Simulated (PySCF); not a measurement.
# C$_{3}$H$_{7}$FSi: what the fields show

The calculation's input:

```
{"job": {"kind": "uv", "xc": "CAM-B3LYP", "basis": "def2-SVPD", "nstates": 8, "ntriplets": 3}, "charge": 0, "multiplicity": 1}
F     -1.892990     0.590624    -1.594098
C     -0.749099     0.026832    -1.103716
C     -0.882319    -1.057300    -0.093855
C     -0.376294     0.305377     0.316468
Si     1.431936     0.572547     0.773860
H     -0.002422    -0.020468    -1.886315
H     -0.187452    -1.881882    -0.140489
H     -1.881422    -1.339085     0.203208
H     -1.102272     0.908044     0.849700
H      1.614582     0.227851     2.183510
H      1.779439     1.972202     0.532162
H      2.249510    -0.305428    -0.066462
```

Command:

```sh
OMP_NUM_THREADS=1 python probes_run.py task.json out
```

Geometry: GFN2-xTB.

Theory: CAM-B3LYP/def2-SVPD, SCF density, gas phase (PySCF 2.14.0).

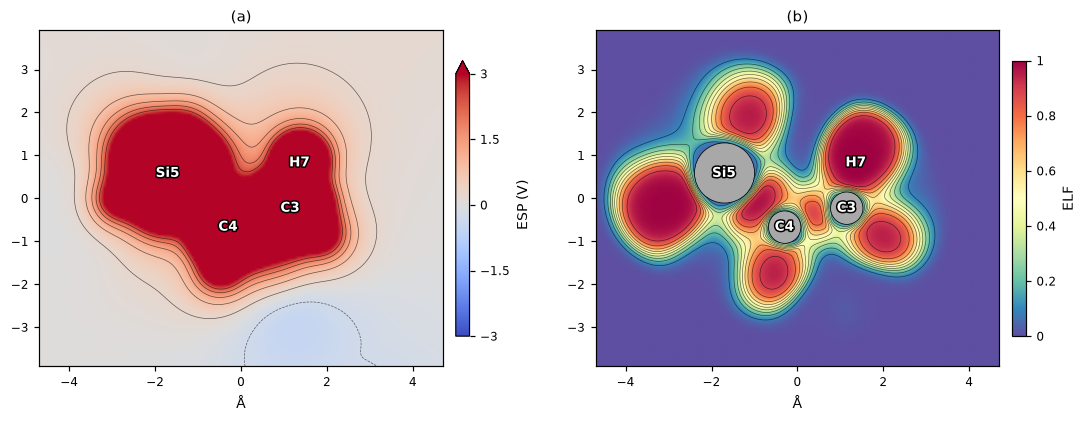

Figure 1. (a) molecular electrostatic potential; (b) ELF on the plane of atoms C3, C4 and Si5. Grey discs cover the atomic cores in the ELF map.

**What do the fields say about this system?**

Atoms in the plane: C, Si and H.
C–C (1.51 Å): the ELF peaks at about 0.85 between the atoms (a covalent bond).
C–Si (1.88 Å): the ELF peaks at about 0.95 between the atoms: localised, covalent bonding.
C–H (1.08 Å): the ELF climbs to about 1 towards the hydrogen, as it does in any bond to H; a covalent bond by its length.
In this plane, outside the dense part of the molecule, the potential is most negative (−0.5 V) near F1, which lies off the plane.

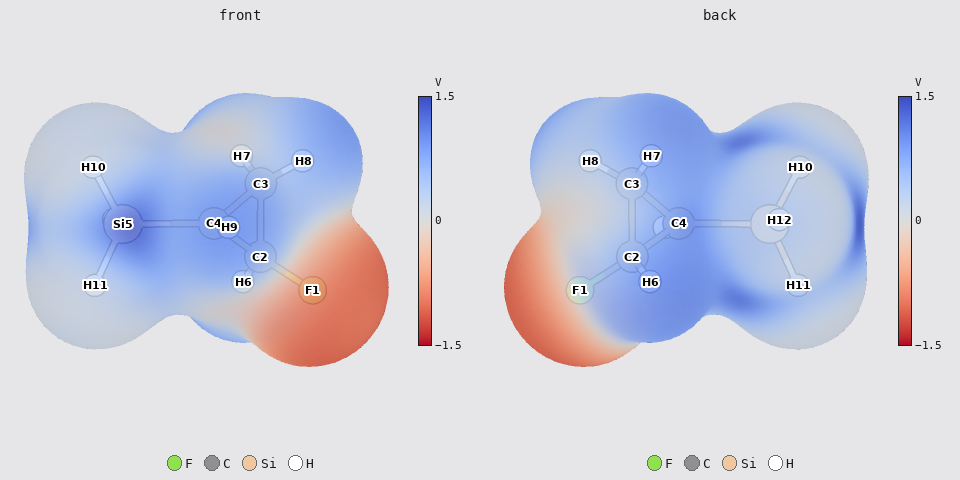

Figure 2. The electrostatic potential painted on the density surface at 0.002 e/bohr³, seen from the front and from behind; the colour scale runs from red (negative) to blue (positive).

**Where is the surface potential most negative and most positive?**

The most negative region (about −1.1 V) lies over F1, the most positive (about +1.3 V) over Si5.

Timing: the TDDFT CAM-B3LYP/def2-SVPD run behind this (12 atoms in its input) took 24 s of wall time on one thread of Arm Neoverse V2, with a peak memory of 0.72 GiB. The host was shared with other jobs.
